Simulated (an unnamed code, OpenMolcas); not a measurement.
# A ladder of methods for P2 (diphosphorus)

The species is P2 (2 atoms), meant as a singlet with charge 0. SMILES: `P#P`. Geometry: the measured bond length.

```xyz
2

P     0.0000    0.0000    0.0000
P     0.0000    0.0000    1.8934
```

Each level gives the HOMO–LUMO gap (eV). The values are calculated.

```json
{"level": "HF/def2-TZVPPD", "kind": "Hartree–Fock", "program": "OpenMolcas", "value (eV)": "10.62"}
{"level": "SVWN5/def2-TZVPPD", "kind": "LDA", "program": "unnamed code", "value (eV)": "3.70", "CPU time": "1.4 s"}
{"level": "TPSS/def2-TZVPPD", "kind": "meta-GGA", "program": "OpenMolcas", "value (eV)": "3.83"}
{"level": "M06-2X/def2-TZVPPD", "kind": "hybrid meta-GGA", "program": "OpenMolcas", "value (eV)": "7.28"}
{"level": "r2SCAN0/def2-TZVPPD", "kind": "hybrid meta-GGA", "program": "unnamed code", "value (eV)": "5.69", "CPU time": "5 s"}
{"level": "CAM-B3LYP/def2-TZVPPD", "kind": "range-separated hybrid", "program": "unnamed code", "value (eV)": "7.73", "CPU time": "2.9 s"}
{"level": "HSE06/def2-TZVPPD", "kind": "range-separated hybrid", "program": "unnamed code", "value (eV)": "4.71", "CPU time": "2.8 s"}
{"level": "B2PLYP/def2-TZVPPD", "kind": "double hybrid", "program": "OpenMolcas", "value (eV)": "7.36"}
```

The values span 3.70 to 10.62 eV. Orbital gaps aren't excitation energies, and those of double hybrids come from the SCF part alone; they tend to grow with the share of exact exchange. CPU times are rough (shared hosts): they show what a rung costs within a factor of a few.

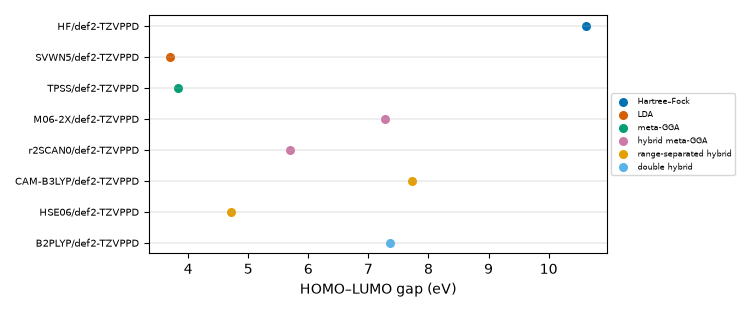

The values of the table, level by level.

Hardware for the timed runs behind this: one thread of Intel Xeon Platinum 8488C (Sapphire Rapids). The machines were shared with other jobs. The unnamed code was a development build.
